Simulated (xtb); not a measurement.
# ZrIF3 (SMILES [F][Zr]([F])([F])[I]) at GFN1-xTB

Aim: the energy change on altering one bond length of ZrIF3 at GFN1-xTB, from 2 runs. 

The calculation is run with xtb 6.7.1.

1 further run of the same task is left out (set aside as unsound or not needed).

### 1 The structure to begin with

ZrIF3 has 5 atoms, charge 0, and is taken as a singlet. As SMILES, `[F][Zr]([F])([F])[I]`. The shape comes from GFN2-xTB, which is rough for such elements, and wasn't checked as a minimum.

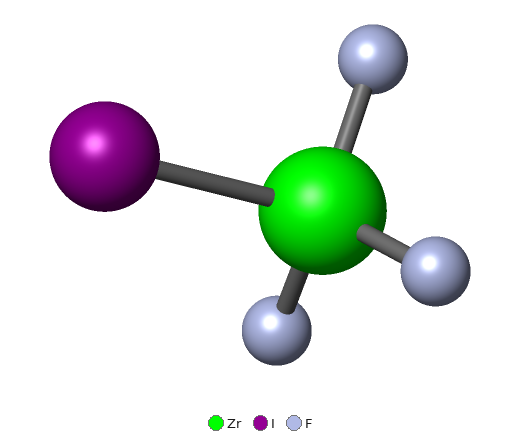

Viewed from a chosen angle; zirconium green, iodine purple, fluorine light blue.

### 2 Energy and gradient at GFN1-xTB

The input, coord:

```
$coord
     -0.001587369945      0.003836144033     -0.478667627368  zr
      0.013776103449     -0.036377227899      4.707364468227  i
      3.346364816010      0.019161822904     -1.419203216855  f
     -1.686618360751      2.908231814015     -1.382618119082  f
     -1.671935188763     -2.894852553053     -1.426875504921  f
$end
```

On the command line:

```console
$ xtb coord --gfn1 --uhf 0 --grad --parallel 1 > out.txt
```

The program printed, cut to the lines that bear on the results:

```text
* xtb version 6.7.1
[...]
[WARNING] Please study the warnings concerning your input carefully
-1- prog_main_parseArguments: The use of '--gfn1' is discouraged, please use '--gfn 1' next time
########################################################################
[...]
          :  # basis functions                  32          :
[...]
          :  # electrons                        32          :
[...]
          :  Hamiltonian                  GFN1-xTB          :
[...]
          :  net charge                          0          :
          :  unpaired electrons                  0          :
[...]
   *** convergence criteria satisfied after 13 iterations ***
[...]
         ::                     SUMMARY                     ::
         :::::::::::::::::::::::::::::::::::::::::::::::::::::
         :: total energy             -21.036575180777 Eh    ::
         :: gradient norm              0.016669159750 Eh/a0 ::
         :: HOMO-LUMO gap              2.597086179686 eV    ::
         ::.................................................::
         :: SCC energy               -21.085839406774 Eh    ::
         :: -> electrostatic           0.141100991129 Eh    ::
         :: repulsion energy           0.050775708595 Eh    ::
         :: dispersion energy         -0.001511482598 Eh    ::
         :: halogen bond corr.         0.000000000000 Eh    ::
         :: add. restraining           0.000000000000 Eh    ::
         :: total charge               0.000000000000 e     ::
         :::::::::::::::::::::::::::::::::::::::::::::::::::::
[...]
        16        2.0000           -0.4340651             -11.8115 (HOMO)
        17                         -0.3386239              -9.2144 (LUMO)
[...]
     #   Z sym  total        # sym  WBO       # sym  WBO       # sym  WBO
 ---------------------------------------------------------------------------
     1  40 zr   4.281 --     2 i    1.391     5 f    0.963     4 f    0.963
                             3 f    0.963
     2  53 i    1.464 --     1 zr   1.391
     3   9 f    1.024 --     1 zr   0.963
     4   9 f    1.024 --     1 zr   0.963
     5   9 f    1.024 --     1 zr   0.963
 ---------------------------------------------------------------------------
[...]
          | TOTAL ENERGY              -21.036575180777 Eh   |
          | GRADIENT NORM               0.016669159750 Eh/α |
          | HOMO-LUMO GAP               2.597086179686 eV   |
           -------------------------------------------------
[...]
```

Standard error:

```text
normal termination of xtb
```

Wall time 0.025 s (1 thread of Intel Xeon 6975P-C (Granite Rapids), shared host).

### 3 The distorted shape, same level

The input, .CHRG:

```
0
```

The input, .UHF:

```
0
```

The input, in.coord:

```
$coord angs
     0.2666760    -0.4590730    -0.1097890  Zr
     0.2748060    -0.4803530     2.6345410  I
     2.0383360    -0.4509630    -0.6074990  F
    -0.8925200     1.5389700    -0.7316500  F
    -0.6172340    -1.9929930    -0.6115590  F
$end
```

On the command line:

```console
$ xtb in.coord --gfn1 --json --grad > in.out
```

The program printed, cut to the lines that bear on the results:

```text
* xtb version 6.7.1
[...]
          :  # basis functions                  32          :
[...]
          :  # electrons                        32          :
[...]
          :  Hamiltonian                  GFN1-xTB          :
[...]
          :  net charge                          0          :
          :  unpaired electrons                  0          :
[...]
   *** convergence criteria satisfied after 12 iterations ***
[...]
         ::                     SUMMARY                     ::
         :::::::::::::::::::::::::::::::::::::::::::::::::::::
         :: total energy             -20.987335862364 Eh    ::
         :: gradient norm              0.080667742147 Eh/a0 ::
         :: HOMO-LUMO gap              2.168803363753 eV    ::
         ::.................................................::
         :: SCC energy               -21.026101118370 Eh    ::
         :: -> electrostatic           0.167954718792 Eh    ::
         :: repulsion energy           0.040236079453 Eh    ::
         :: dispersion energy         -0.001470823447 Eh    ::
         :: halogen bond corr.         0.000000000000 Eh    ::
         :: add. restraining           0.000000000000 Eh    ::
         :: total charge              -0.000000000000 e     ::
         :::::::::::::::::::::::::::::::::::::::::::::::::::::
[...]
        16        2.0000           -0.4453175             -12.1177 (HOMO)
        17                         -0.3656155              -9.9489 (LUMO)
[...]
     #   Z sym  total        # sym  WBO       # sym  WBO       # sym  WBO
 ---------------------------------------------------------------------------
     1  40 Zr   4.213 --     2 I    1.426     5 F    0.985     3 F    0.985
                             4 F    0.817
     2  53 I    1.498 --     1 Zr   1.426
     3   9 F    1.040 --     1 Zr   0.985
     4   9 F    0.866 --     1 Zr   0.817
     5   9 F    1.041 --     1 Zr   0.985
 ---------------------------------------------------------------------------
[...]
          | TOTAL ENERGY              -20.987335862364 Eh   |
          | GRADIENT NORM               0.080667742147 Eh/α |
          | HOMO-LUMO GAP               2.168803363753 eV   |
           -------------------------------------------------
[...]
```

Standard error:

```text
normal termination of xtb
```

Wall time 0.025 s (1 thread of Intel Xeon 6975P-C (Granite Rapids), shared host).

### 4 Outcome

Level: GFN1-xTB.

| quantity | value |
| --- | --- |
| first shape: total energy | -21.03658 Eh |
| first shape: dipole moment | 0.66 D |
| first shape: HOMO energy | -11.81 eV |
| first shape: LUMO energy | -9.21 eV |
| first shape: HOMO–LUMO gap | 2.60 eV |
| first shape: dispersion energy | -3.97 kJ/mol |
| first shape: largest force on an atom | 0.436 eV/Å |
| distorted shape: total energy | -20.98734 Eh |
| distorted shape: dipole moment | 2.20 D |
| distorted shape: HOMO energy | -12.12 eV |
| distorted shape: LUMO energy | -9.95 eV |
| distorted shape: HOMO–LUMO gap | 2.17 eV |
| distorted shape: dispersion energy | -3.86 kJ/mol |
| distorted shape: largest force on an atom | 3.120 eV/Å |
| energy change with the Zr1–F4 bond stretched from 1.840 to 2.392 Å | 1.340 eV |

With the Zr1–F4 bond stretched from 1.840 to 2.392 Å the energy rises by 1.34 eV (31 kcal/mol). The first shape isn't relaxed at this level, so the change isn't measured from a minimum. The largest force (first shape) is 0.44 eV/Å: the shape isn't a stationary point for this species at this level. Mulliken charges (distorted shape) run from -0.51 on F4 to +1.45 on Zr1.
